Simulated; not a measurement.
# Run report: PbSe, single-point calculation

PbSe (Fm-3m, 2 atoms in the cell), computed with DFT PBE, scalar-relativistic, plane waves, PAW, no spin polarisation.

It belongs to a series of runs on one base structure; here: bands on a fine mesh, Fermi surface. Figures and captions count atoms from 1; the log counts them from 0 in places.

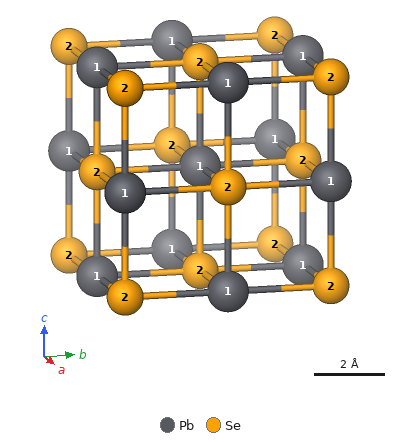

Fig. 1: The structure as given in the input (ball-and-stick view of the cell 4 times as large as that of the calculation, set on its symmetry axes, seen slightly off an axis; atoms are numbered from 1 in the order of the input). Near neighbours in the crystal (not all of them lie inside the picture): Pb has 6 Se at 3.06 Å; Se has 6 Pb at 3.06 Å.

Input:
```yaml
crystal:
  lattice:
    - [0.0, 3.0621516472, 3.0621516472]
    - [3.0621516472, 0.0, 3.0621516472]
    - [3.0621516472, 3.0621516472, 0.0]
  atoms:
    - { symbol: Pb, position: [0.5, 0.5, 0.5] }
    - { symbol: Se, position: [0.0, 0.0, 0.0] }
basis:
  ecutwfc: 420
  ecutrho_ratio: 4
kpoints:
  mp_grid: { grid: [10, 10, 10] }
hamiltonian:
  xc: pbe
scf:
  occupations: { method: gaussian, width: 0.05 }
output:
  forces: true
  stress: true
  eigenvalues: true
  eigenstates:
    nscf_kmesh: { grid: [18, 18, 18] }
    de_dk: true
    e_range: [-2.5, 2.790928215732]
  write_density: true
  write_potential: true
  elf: true
  volumetric_format: npy
```

Hardware: 4 threads of Intel Xeon @ 2.50GHz (Skylake/Cascade Lake), 12 GiB of memory available, shared host.

Command:
```bash
dft run input.yaml --threads 4 --pin off --max-ram 9216MiB --backend cpu --events-out ev --progress --plain --runs-dir out
```

Log:
```
Engine: dft, x86_64-unknown-linux-gnu
Pseudopotentials: kind: paw
Pseudopotential: Pb, paw, valence charge 14, recommended cutoff 420 eV (normal), Pb.paw
Pseudopotential: Se, paw, valence charge 16, recommended cutoff 420 eV (normal), Se.paw
Functional definition: PBE
  parameter kappa = 0.804
  parameter beta = 0.06672455060314922
  exchange = pbe_x(kappa = kappa, mu = beta*pi^2/3)
  correlation = pbe_c(beta = beta)
Crystal: 2 atoms, lattice volume = 57.426 Å³
Basis set: ecut = 420 eV, 1139 PW (Γ), exchange–correlation on 60×60×60 points (8 copies of the dense FFT grid, shifted against one another)
Bands: 19, of which v1, the nominal top of the filled ones, is band 15 counted from 1 (14 counted from 0)
Symmetry: 48 space group operations
Space group: Fm-3m (ITA 225), of the structure as read, at distance tolerance 3.9e-5 Å
k-points: 47 of 1000
Non-local potential: Pb, projectors of the file, l = 0: 2, l = 1: 2, l = 2: 2, l = 3: 2
Non-local potential: Se, projectors of the file, l = 0: 2, l = 1: 2, l = 2: 3, l = 3: 1
PAW form: soft (Blöchl's): semilocal exchange-correlation on the pseudo side does not see the compensation charge
PAW one-centre angular grid: Pb, 590 points (default); XC on 64 Gauss nodes
PAW one-centre angular grid: Se, 590 points (default); XC on 64 Gauss nodes
Initial density: superposition of atomic densities (neutral atoms: chi_scale 0, normalization atom), corrected by the library's trained network
Initial wavefunctions: pseudopotential atomic-orbital guess
Functional: x = pbe(κ = 0.804, μ = 0.2195149727645171), c = pbe(β = 0.06672455060314922)
SCF iter   1: F=—  HF=-17376.604471 eV  |F-HF|=—  |Δ(HF+E_count)|=         —  Δρ=5.95e-4  dr2=2.26e-4  ethr=1.77e-3  ⟨swp⟩=6.0  Hψ=4345  notcnv=0
preconditioner: auto → none  [insulator: Δε(μ)=0.293 eV  Ē_g=15.315 eV  σ=0.050 eV  W_gap=1.00  n_scr=14 (ndim 8)  ℏωp=21.9 eV  f_vac=0.020  D(μ)=0.00/eV (n_scr^D=0)  ε∞_Penn≈3.0]
SCF iter   2: F=—  HF=-17376.603522 eV  |F-HF|=—  |Δ(HF+E_count)|=   9.49e-4  Δρ=3.73e-4  dr2=4.17e-5  ethr=7.54e-7  ⟨swp⟩=2.2  Hψ=1993  notcnv=0
SCF iter   3: F=—  HF=-17376.603529 eV  |F-HF|=—  |Δ(HF+E_count)|=   6.95e-6  Δρ=1.92e-4  dr2=1.04e-5  ethr=1.39e-7  ⟨swp⟩=2.0  Hψ=1598  notcnv=0
SCF iter   4: F=—  HF=-17376.603550 eV  |F-HF|=—  |Δ(HF+E_count)|=   2.11e-5  Δρ=6.79e-5  dr2=3.42e-6  ethr=3.46e-8  ⟨swp⟩=2.0  Hψ=1596  notcnv=0
SCF iter   5: F=—  HF=-17376.603549 eV  |F-HF|=—  |Δ(HF+E_count)|=   4.05e-7  Δρ=2.18e-5  dr2=3.02e-7  ethr=1.14e-8  ⟨swp⟩=2.0  Hψ=1348  notcnv=0
SCF iter   6: F=—  HF=-17376.603548 eV  |F-HF|=—  |Δ(HF+E_count)|=   1.52e-6  Δρ=2.87e-6  dr2=3.49e-9  ethr=1.01e-9  ⟨swp⟩=2.0  Hψ=1598  notcnv=0
SCF iter   7: F=—  HF=-17376.603548 eV  |F-HF|=—  |Δ(HF+E_count)|=  2.98e-10  Δρ=5.61e-7  dr2=1.94e-10  ethr=1.16e-11  ⟨swp⟩=2.0  Hψ=1360  notcnv=0
SCF iter   8: F=—  HF=-17376.603548 eV  |F-HF|=—  |Δ(HF+E_count)|=  1.24e-10  Δρ=1.65e-7  dr2=1.55e-11  ethr=1.00e-12  ⟨swp⟩=2.0  Hψ=1598  notcnv=0
SCF iter   9: F=-17376.603548 eV  HF=-17376.603548 eV  |F-HF|=1.09e-11  |Δ(HF+E_count)|=  3.64e-12  Δρ=2.48e-8  dr2=3.70e-13  ethr=1.00e-12  ⟨swp⟩=5.0  Hψ=3632  notcnv=0
SCF 1 converged in 9 iterations: F = -17376.603548 eV  dr2 = 3.70e-13
  greatest PAW one-centre occupation: 1.000 electrons in one spin orbital (limit 2), on the Se atom at site 1 (counted from 0), in its partial waves of l = 2
NSCF: frozen V_eff on 195 k-points
SCF converged after 9 iterations
Free energy (F): -17376.603548 eV
Harris-Foulkes:  -17376.603548 eV  (|F-HF|=1.09e-11)
Internal energy: -17376.603548 eV  (E = F + TS)
E sigma→0 (E₀):  -17376.603548 eV
Entropy (-TS):   -0.000000 eV (-0.000 meV/atom)
Fermi energy:    9.155209 eV
--- Per-component energies (eV) ---
  E_band       = -425.622188
  E_kinetic    = 406.235450
  E_local      = -3529.920421  (includes V_loc(G=0)·N_el)
  E_nonlocal   = -245.941277
  E_hartree    = 1643.745822
  E_xc         = -325.836102
  E_vxc        = -231.550020  (∫ρ·V_xc dr)
  E_paw        = -12314.656171  (= ΣΔE_a)
  E_vpaw       = -111.937099  (= ΣTr[D̂ρ^β])
  E_aug_tail   = -0.000500  (compensation charges beyond the density's cutoff)
  E_ewald      = -3010.230349
  E_smearing   = -0.000000  (= −TS)
  E_closure    = 0.000000  (closes the sum)
  Σ components = -17376.603548   (vs F -17376.603548, Δ=0.00e0)
--- Forces (eV/Å), atoms counted from 1 ---
  atom   1  Pb     0.00000000    -0.00000000    -0.00000000
  atom   2  Se    -0.00000000    -0.00000000     0.00000000
  max |Σ_I F_I| component: 1.93e-28 eV/Å
--- Stress (GPa, compression-positive) ---
        2.352832      -0.000000       0.000000
        0.000000       2.352832       0.000000
        0.000000       0.000000       2.352832
  P = ⅓ Tr σ = 2.3528 GPa (23.528 kbar)
--- Band table (eV; the first three rows and the last of 47) ---
  k-point 0: bands = ["-38.2087", "-38.2087", "-38.2063", "-38.2063", "-38.2063", "-7.8356", "-7.8356", "-7.8356", "-7.8316", "-7.8316", "-4.5782", "2.7075", "7.1317", "7.1317", "7.1317", "13.7147", "13.7147", "13.7147", "15.5308"]
  k-point 1: bands = ["-38.2087", "-38.2087", "-38.2063", "-38.2063", "-38.2063", "-7.8353", "-7.8353", "-7.8352", "-7.8311", "-7.8311", "-4.5022", "2.4477", "7.1579", "7.1579", "7.3160", "12.9585", "13.2498", "13.2498", "15.3876"]
  k-point 2: bands = ["-38.2087", "-38.2087", "-38.2063", "-38.2063", "-38.2063", "-7.8408", "-7.8408", "-7.8343", "-7.8235", "-7.8235", "-4.2859", "1.8179", "7.2358", "7.2358", "7.7323", "11.7357", "12.3615", "12.3615", "15.3744"]
  k-point 46: bands = ["-38.2087", "-38.2086", "-38.2063", "-38.2063", "-38.2062", "-7.9267", "-7.8328", "-7.8296", "-7.8135", "-7.7911", "-3.1238", "1.0555", "4.5350", "5.0576", "7.8439", "11.3493", "13.6107", "14.2866", "15.9777"]
--- Fermi surface from the table of eigenstates not read: on its mesh, or on one of the eight of every second point, the electrons fill whole bands (an insulator's do; a metal wants a denser output.eigenstates.nscf_kmesh) ---
```

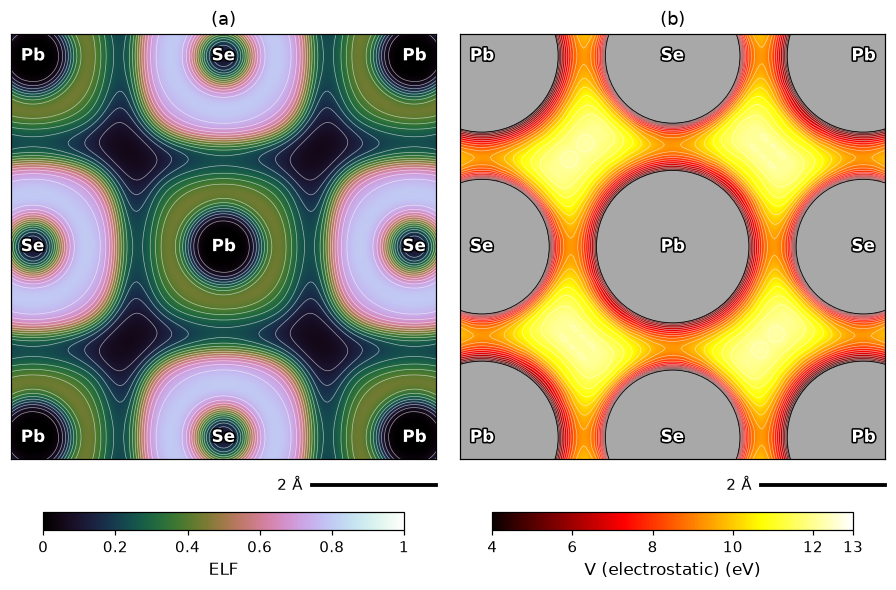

Fig. 2: (a) electron localisation function; (b) electrostatic potential energy of an electron on the (001) plane of the conventional cell. Grey discs, where drawn, cover atomic cores. Pb–Se (3.06 Å): the ELF peaks at about 0.80 in the valence shell of Se, 0.8 Å from its nucleus, and drops to about 0.25 between the two atoms. Outside the cores the potential energy rises away from the atoms and is highest about 2.0 Å from the nearest atoms; outside the discs it spans about 8 eV, and its zero is arbitrary. The fields are those of the smooth PAW valence density.

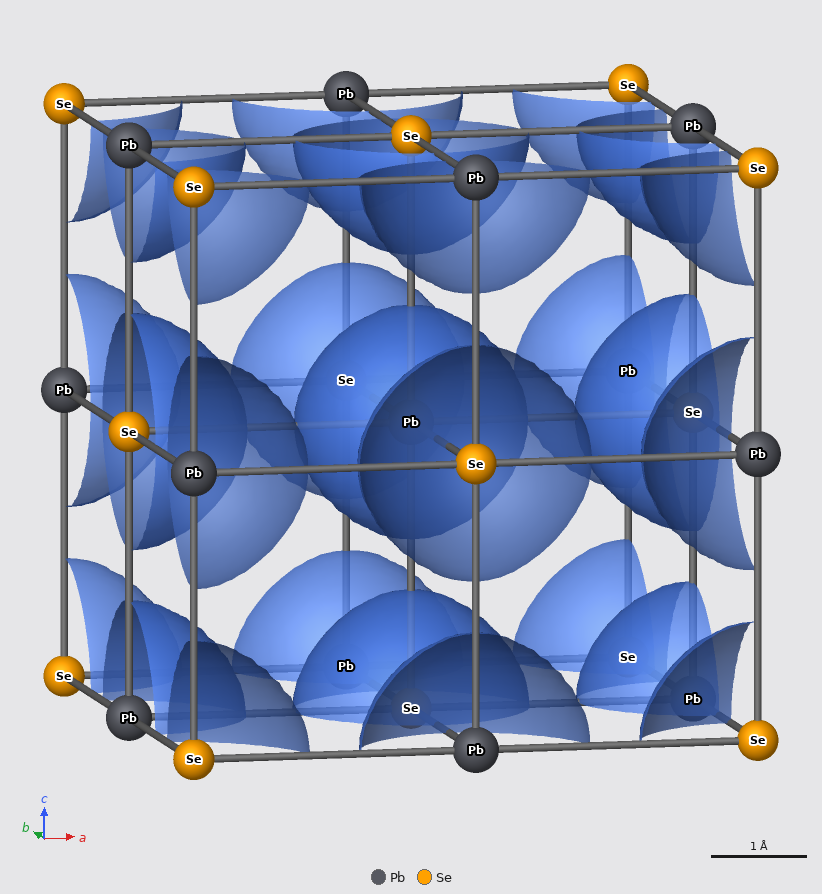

Fig. 3: Isosurface of the valence pseudo-density at 0.3 e/Å³ (blue), seen at an oblique angle. Sticks mark near contacts. The outline is the cell set on symmetry axes. At this value the density breaks into separate islands; it holds about 85 % of the electrons treated as valence (semicore included). It is pinched off along the Pb–Se (3.06 Å) contacts. On the grid the lowest density along these lines, outside the cores, is 0.21 e/Å³ (Pb–Se, 3.06 Å).

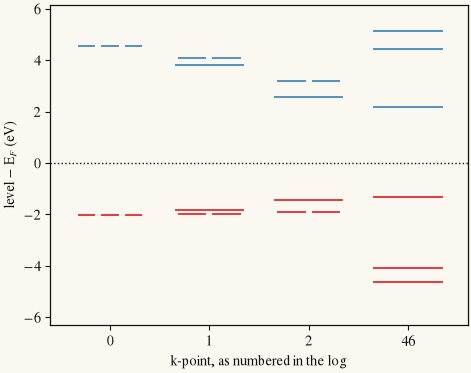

Fig. 4: Kohn–Sham levels near the Fermi level (dotted) at the few k-points that the log prints; levels within 0.02 eV of each other stand side by side. Among these points the highest filled and lowest empty levels are 3.51 eV apart; the gap on the full mesh, 0.29 eV, has an edge at a point that isn't printed.

Summary:

```tsv
quantity	value
outcome	converged
space group (tolerance 0.01 Å)	Fm-3m (225)
electrons treated	30
free energy	−17376.6035 eV
Fermi energy	9.155 eV
gap on the k-point mesh	0.29 eV
pressure	2.35 GPa
largest force (length of the vector)	under 0.001 eV/Å
wall time	4.4 s (CPU time 15 s)
peak memory	0.48 GiB
```

Remarks:

Spin–orbit coupling is left out, which matters for Pb.
